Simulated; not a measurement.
# Glassy 65P₂O₅-35BaO (mol %): density of states

Glassy 65P₂O₅-35BaO (mol %). The cell has 89 atoms. It was melted and quenched with a classical force field, then relaxed with the functional used here. A PBE calculation by the program (a plane-wave cutoff of 420 eV and the Γ point alone). The curves show what each element contributes.

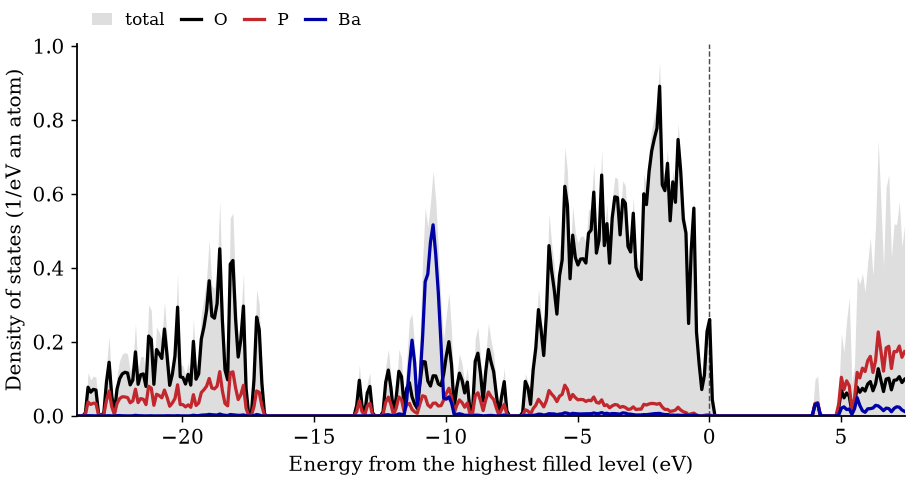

The gap between the highest filled and the lowest empty level is 4.1 eV. Only the Γ point was run; other k-points may narrow this a little. The uppermost 1.5 eV of filled states are almost all O p. Above the gap the curves fall short of the total, since atomic orbitals describe the empty states only in part. The lone peak at 4.1 eV is a single level: the Γ point catches only the bottom of that band, and more k-points would fill the empty stretch above it. PBE as a rule gives too small a gap. Another cell of the same composition would give somewhat different levels, above all at the edges of the gap, where single levels can stand apart from the rest.

Run time: 27 s on 4 threads of Arm Neoverse V1, shared host (SCF and DOS, PBE, Ba6P22O61, 89 atoms, k-mesh 1×1×1, cutoff 420 eV).
